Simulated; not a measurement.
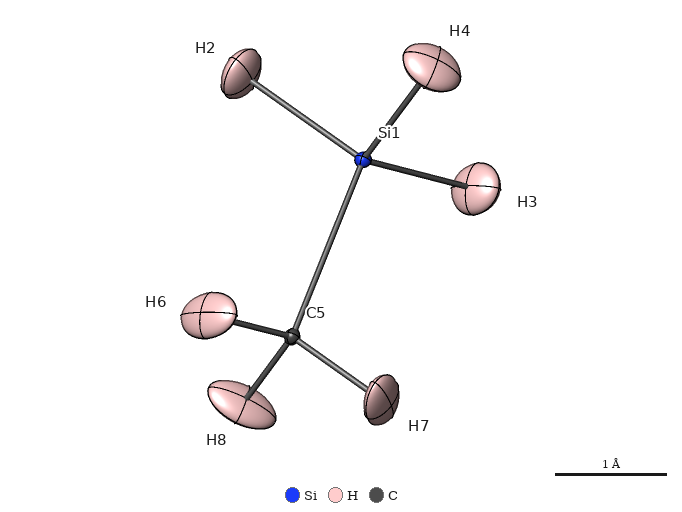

Displacement ellipsoids at the 50 % level, from the internal vibrations of the free molecule (harmonic, no overall translation or rotation; no half-axis is drawn under 0.075 Å). Vibrations computed with RKS PBE0-D4/def2-TZVP. Temperature: 298 K.

Give the displacement parameters, one line for each set of equivalent atoms.

```csv
atom,U_eq (Å²),rms amplitudes (Å)
Si1,0.00019,"0.011, 0.011, 0.018"
"H2, H3, H4",0.0220,"0.086, 0.156, 0.186"
C5,0.00070,"0.020, 0.020, 0.036"
"H6, H7, H8",0.0246,"0.073, 0.140, 0.221"
```

Time and hardware: the PBE0-D4/def2-TZVP vibrational analysis behind this (8 atoms in its input) took 36 s of wall time on 2 threads of Arm Neoverse V2. The host was shared with other jobs. The program was a development build.
